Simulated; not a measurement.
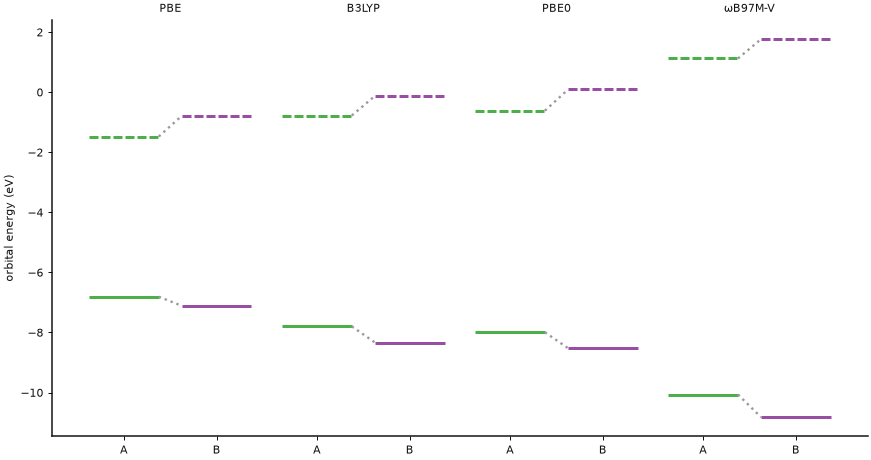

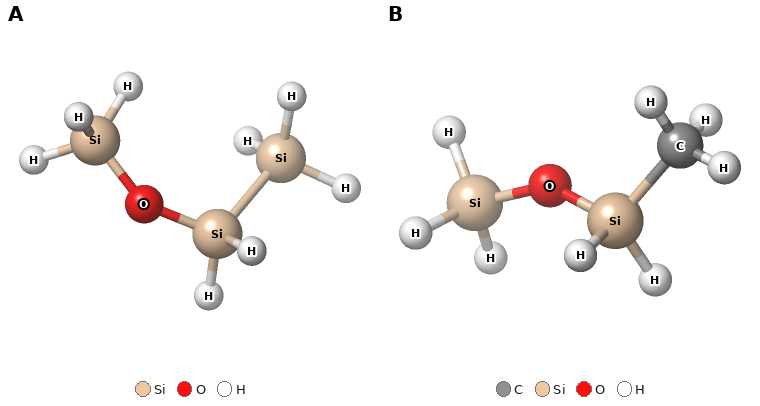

One change: A, Si₃H₈O (SMILES [SiH3]O[SiH2][SiH3]), becomes B, CH₈OSi₂ (SMILES C[SiH2]O[SiH3]). SiH₃ on Si is replaced by CH₃. HOMO (solid) and LUMO (dashed) computed in def2-TZVPP at PBE0-D4/def2-TZVP geometries, both minima by their frequencies, gas phase. Empty levels above zero depend strongly on the basis.

Question: What does the change do to HOMO and LUMO?

Answer: PBE: the HOMO falls by 0.30 eV, the LUMO rises by 0.69 eV, and the separation goes from 5.33 to 6.33 eV. B3LYP: the HOMO falls by 0.54 eV, the LUMO rises by 0.65 eV, and the separation goes from 7.02 to 8.21 eV. PBE0: the HOMO falls by 0.53 eV, the LUMO rises by 0.71 eV, and the separation goes from 7.38 to 8.61 eV. ωB97M-V: the HOMO falls by 0.76 eV, the LUMO rises by 0.65 eV, and the separation goes from 11.19 to 12.59 eV.

Question: Do the functionals agree on the effect?

Answer: They agree on the direction for both levels; the HOMO shift lies between −0.76 and −0.30 eV and the LUMO shift between 0.65 and 0.71 eV, while the separations themselves differ by up to 6.3 eV between functionals.

Known limits of this run: one conformer of each flexible molecule.
